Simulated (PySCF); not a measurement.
# SbH2Cl (SMILES [Cl][SbH2]): levels of theory compared

Aim: a comparison of 6 runs (BCCD(T)/STO-6G, CCSDT(Q)/STO-6G, CCSDT/STO-6G, QCISD(T)/STO-6G, CISD/STO-6G, FCI/STO-6G) of SbH2Cl. The job is set up through a Python script.

The calculation is run with PySCF 2.14.0.

3 further runs of the same task are left out: 3 set aside as unsound or not needed.

## Step 1: The system as given

SbH2Cl has 4 atoms, charge 0, and is taken as a singlet. SMILES: `[Cl][SbH2]`. Geometry: relaxed at PBE0-D4/def2-TZVP.

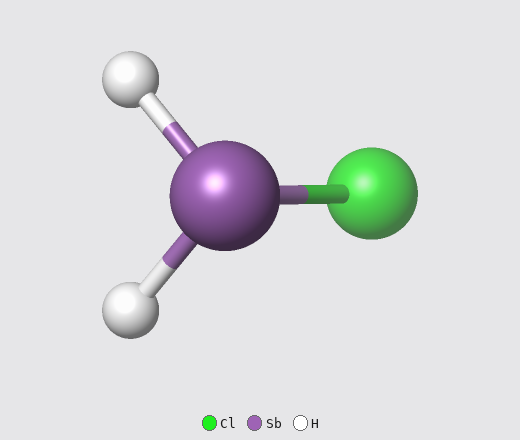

Viewed from a chosen angle; chlorine green, antimony purple, hydrogen white.

## Step 2: A single-point energy at BCCD(T)/STO-6G (run 1)

File calc.py:

```python
# [Cl][SbH2]
from pyscf import gto, scf, cc
from pyscf.cc.bccd import bccd_kernel_

system = gto.Mole()
system.atom = '''
Cl    -3.372216     0.545564    -1.193362
Sb     0.948831    -0.520242    -1.091506
H      0.717529    -2.236869     1.641983
H      1.810925     2.097596     0.604523
'''
system.max_memory = 1860
system.basis = 'sto-6g'
system.verbose = 3
system.unit = 'bohr'
system.build()

mf = scf.RHF(system)
mf.conv_tol = 1e-10
mf.kernel()
if not mf.converged:
    mf = mf.newton().run(mf.mo_coeff, mf.mo_occ)

mycc = cc.CCSD(mf, frozen=23).run()
mycc = bccd_kernel_(mycc, diis=True)
e_t = mycc.ccsd_t()
e_final = mycc.e_tot + e_t
print('E(%s) = %.9f' % ('BCCD(T)', e_final))
```

On the command line:

```bash
$ OMP_NUM_THREADS=1 python calc.py
```

The program printed:

```text
converged SCF energy = -6742.86549452563
E(CCSD) = -6742.920413234439  E_corr = -0.05491870881321448
BCCD loop starts.

******** <class 'pyscf.cc.ccsd.CCSD'> ********
CC2 = 0
CCSD nocc = 12, nmo = 15
frozen orbitals 23
max_cycle = 50
direct = 0
conv_tol = 1e-07
conv_tol_normt = 1e-05
diis_space = 6
diis_start_cycle = 0
diis_start_energy_diff = 1e+09
Init E_corr(CCSD) = -0.0548122371945538
cycle = 1  E_corr(CCSD) = -0.0561435006326538  dE = -0.00133126344  norm(t1,t2) = 0.0224012
cycle = 2  E_corr(CCSD) = -0.0559219437283889  dE = 0.000221556904  norm(t1,t2) = 0.00482414
cycle = 3  E_corr(CCSD) = -0.0558161125646394  dE = 0.000105831164  norm(t1,t2) = 0.00198507
cycle = 4  E_corr(CCSD) = -0.0557632069317616  dE = 5.29056329e-05  norm(t1,t2) = 0.000548336
cycle = 5  E_corr(CCSD) = -0.0557440264813413  dE = 1.91804504e-05  norm(t1,t2) = 0.000194213
cycle = 6  E_corr(CCSD) = -0.0557421539566826  dE = 1.87252466e-06  norm(t1,t2) = 5.04762e-05
cycle = 7  E_corr(CCSD) = -0.0557423270465237  dE = -1.73089841e-07  norm(t1,t2) = 1.60932e-05
cycle = 8  E_corr(CCSD) = -0.0557423660201432  dE = -3.89736195e-08  norm(t1,t2) = 3.00844e-06
CCSD converged
E(CCSD) = -6742.920375069102  E_corr = -0.05574236602014318
BCC iter:    0  E:   -6742.920375069102  dE:    3.817e-05  |t1|:    2.384e-03

******** <class 'pyscf.cc.ccsd.CCSD'> ********
CC2 = 0
CCSD nocc = 12, nmo = 15
frozen orbitals 23
max_cycle = 50
direct = 0
conv_tol = 1e-07
conv_tol_normt = 1e-05
diis_space = 6
diis_start_cycle = 0
diis_start_energy_diff = 1e+09
Init E_corr(CCSD) = -0.0556918581101129
cycle = 1  E_corr(CCSD) = -0.0556118394788819  dE = 8.00186312e-05  norm(t1,t2) = 0.00204914
cycle = 2  E_corr(CCSD) = -0.0556300306441449  dE = -1.81911653e-05  norm(t1,t2) = 0.000398758
cycle = 3  E_corr(CCSD) = -0.0556373663734846  dE = -7.33572934e-06  norm(t1,t2) = 0.000148496
cycle = 4  E_corr(CCSD) = -0.0556402787646109  dE = -2.91239113e-06  norm(t1,t2) = 3.18704e-05
cycle = 5  E_corr(CCSD) = -0.055641064830001  dE = -7.8606539e-07  norm(t1,t2) = 8.48924e-06
cycle = 6  E_corr(CCSD) = -0.0556411488438048  dE = -8.40138038e-08  norm(t1,t2) = 1.68819e-06
CCSD converged
E(CCSD) = -6742.920378806118  E_corr = -0.05564114884380478
BCC iter:    1  E:   -6742.920378806118  dE:   -3.737e-06  |t1|:    1.504e-04

******** <class 'pyscf.cc.ccsd.CCSD'> ********
CC2 = 0
CCSD nocc = 12, nmo = 15
frozen orbitals 23
max_cycle = 50
direct = 0
conv_tol = 1e-07
conv_tol_normt = 1e-05
diis_space = 6
diis_start_cycle = 0
diis_start_energy_diff = 1e+09
Init E_corr(CCSD) = -0.0556437445280394
cycle = 1  E_corr(CCSD) = -0.0556486260856107  dE = -4.88155757e-06  norm(t1,t2) = 0.00012165
cycle = 2  E_corr(CCSD) = -0.0556476099176315  dE = 1.01616798e-06  norm(t1,t2) = 2.42747e-05
cycle = 3  E_corr(CCSD) = -0.0556471530317008  dE = 4.56885931e-07  norm(t1,t2) = 8.76857e-06
cycle = 4  E_corr(CCSD) = -0.0556469714735018  dE = 1.81558199e-07  norm(t1,t2) = 1.99988e-06
cycle = 5  E_corr(CCSD) = -0.0556469199192588  dE = 5.1554243e-08  norm(t1,t2) = 6.75634e-07
CCSD converged
E(CCSD) = -6742.920378636522  E_corr = -0.05564691991925879
BCC iter:    2  E:   -6742.920378636522  dE:    1.696e-07  |t1|:    2.549e-06
CCSD(T) correction = -0.000392878755742231
E(BCCD(T)) = -6742.920771515
```

Run time: 2.4 s. Hardware: 1 thread of Arm Neoverse V2, shared host; peak memory 0.11 GiB.

## Step 3: The energy at CCSDT(Q)/STO-6G (run 2)

File calc.py:

```python
from pyscf import gto, cc

mol = gto.Mole()
mol.atom = 'Cl -1.784500 0.288700 -0.631500; Sb 0.502100 -0.275300 -0.577600; H 0.379700 -1.183700 0.868900; H 0.958300 1.110000 0.319900'
mol.verbose = 3
mol.basis = 'sto-6g'
mol.max_memory = 1860
mol.charge = 0
mol.build()

mf = mol.RHF()
mf.conv_tol = 1e-10
mf.kernel()
if not mf.converged:
    mf = mf.newton().run(mf.mo_coeff, mf.mo_occ)

mycc = cc.CCSDT(mf, frozen=23)
mycc.kernel()
e_bracket, e_q = mycc.ccsdt_q()
energy = mycc.e_tot + e_q
print('E(%s) = %.9f' % ('CCSDT(Q)', energy))
```

On the command line:

```bash
$ OMP_NUM_THREADS=1 python calc.py
```

The program printed:

```text
converged SCF energy = -6742.86549453853
_make_eris_incore_RCCSDT

WARN: A large `blksize` is being used, which may cause large memory consumption
      for storing contraction intermediates. If memory is sufficient, consider using
      `pyscf.cc.rccsdt_highm.RCCSDT` instead.

RCCSDT converged
E(RCCSDT) = -6742.920906892938   E_corr = -0.05541235441221151
E_corr(same-spin) = -0.000841068826761384
E_corr(oppo-spin) = -0.0545712855854501
_make_eris_incore_RCCSDT
E(CCSDT(Q)) = -6742.920918692
```

Wall time 5.7 s (1 thread of Arm Neoverse V2, shared host); peak memory 0.13 GiB.

Run 3 isn't shown in full; the table further down has it.

## Step 4: The energy at QCISD(T)/STO-6G (run 4)

File job.py:

```python
from pyscf import gto, scf, cc

mol = gto.Mole()
mol.atom = '''
Cl    -3.372216     0.545564    -1.193362
Sb     0.948831    -0.520242    -1.091506
H      0.717529    -2.236869     1.641983
H      1.810925     2.097596     0.604523
'''
mol.verbose = 3
mol.max_memory = 1860
mol.basis = 'sto-6g'
mol.unit = 'bohr'
mol.build()

mf = scf.RHF(mol)
mf.conv_tol = 1e-10
mf.kernel()
if not mf.converged:
    mf = mf.newton().run(mf.mo_coeff, mf.mo_occ)

mycc = cc.QCISD(mf, frozen=23)
mycc.kernel()
e_t = mycc.qcisd_t()
energy = mycc.e_tot + e_t
print('E = %.10f Eh' % energy)
```

On the command line:

```bash
$ OMP_NUM_THREADS=1 python job.py
```

The program printed:

```text
converged SCF energy = -6742.86549452563
E(QCISD) = -6742.920455719107  E_corr = -0.05496119348114364
QCISD(T) correction = -0.000348538553549855
E = -6742.9208042577 Eh
```

It took 2.2 s on 1 thread of Arm Neoverse V2, shared host; peak memory 0.11 GiB.

Run 5 isn't shown in full; the table further down has it.

## Step 5: The energy at FCI/STO-6G (run 6)

File calc.py:

```python
from pyscf import gto, mcscf
from pyscf import fci

molecule = gto.Mole()
molecule.atom = [
    ('Cl', (-1.784500, 0.288700, -0.631500)),
    ('Sb', (0.502100, -0.275300, -0.577600)),
    ('H', (0.379700, -1.183700, 0.868900)),
    ('H', (0.958300, 1.110000, 0.319900)),
]
molecule.verbose = 3
molecule.max_memory = 1860
molecule.spin = 0
molecule.basis = 'sto-6g'
molecule.build()

mf = molecule.RHF()
mf.conv_tol = 1e-10
mf.kernel()
if not mf.converged:
    mf = mf.newton().run(mf.mo_coeff, mf.mo_occ)

cas = mcscf.CASCI(mf, mf.mo_coeff.shape[-1] - 23, (molecule.nelec[0] - 23, molecule.nelec[1] - 23))  # full CI above the frozen core
cas.fcisolver = fci.direct_spin0.FCI(molecule)  # even spin states alone
cas.kernel()
print('<S^2> = %.4f' % cas.fcisolver.spin_square(cas.ci, cas.ncas, cas.nelecas)[0])
e_final = cas.e_tot
print('E = %.10f Eh' % e_final)
```

On the command line:

```bash
$ OMP_NUM_THREADS=1 python calc.py
```

The program printed:

```text
converged SCF energy = -6742.86549453853
CASCI E = -6742.92091994160  E(CI) = -132.974157870465  S^2 = 0.0000000
<S^2> = 0.0000
E = -6742.9209199416 Eh
```

Wall time 6.3 s (1 thread of Arm Neoverse V2, shared host); peak memory 0.17 GiB.

## Step 6: The series

| run | level | energy (Eh) | correlation energy (mEh) | wall time |
| --- | --- | --- | --- | --- |
| 1 | BCCD(T)/STO-6G | -6742.920772 | -55.3 | 2.4 s |
| 2 | CCSDT(Q)/STO-6G | -6742.920919 | -55.4 | 5.7 s |
| 3 | CCSDT/STO-6G | -6742.920907 | -55.4 | 2.7 s |
| 4 | QCISD(T)/STO-6G | -6742.920804 | -55.3 | 2.2 s |
| 5 | CISD/STO-6G | -6742.918693 | -53.2 | 2.1 s |
| 6 | FCI/STO-6G | -6742.920920 | -55.4 | 6.3 s |

## Step 7: Results

```
                                           quantity           value
                                run 6: total energy  -6742.92092 Eh
        run 6: dipole moment (Hartree–Fock density)          2.94 D
         run 6: HOMO energy (Hartree–Fock orbitals)        -7.55 eV
         run 6: LUMO energy (Hartree–Fock orbitals)         5.58 eV
       run 6: HOMO–LUMO gap (Hartree–Fock orbitals)        13.13 eV
run 6: correlation energy (23 core orbitals frozen)       -55.4 mEh
```

**Reading.** Against full CI in this basis: BCCD(T) +0.1 mEh; CCSDT(Q) +0.0 mEh; CCSDT +0.0 mEh; QCISD(T) +0.1 mEh; CISD +2.2 mEh. In runs 1, 2, 3, 4, 5, 6 the basis is minimal, so the values are rough. In runs 1, 2, 3, 4, 5, 6 relativity is left out where basis or elements ask for it. All runs together took 21 s, the longest 6.3 s.
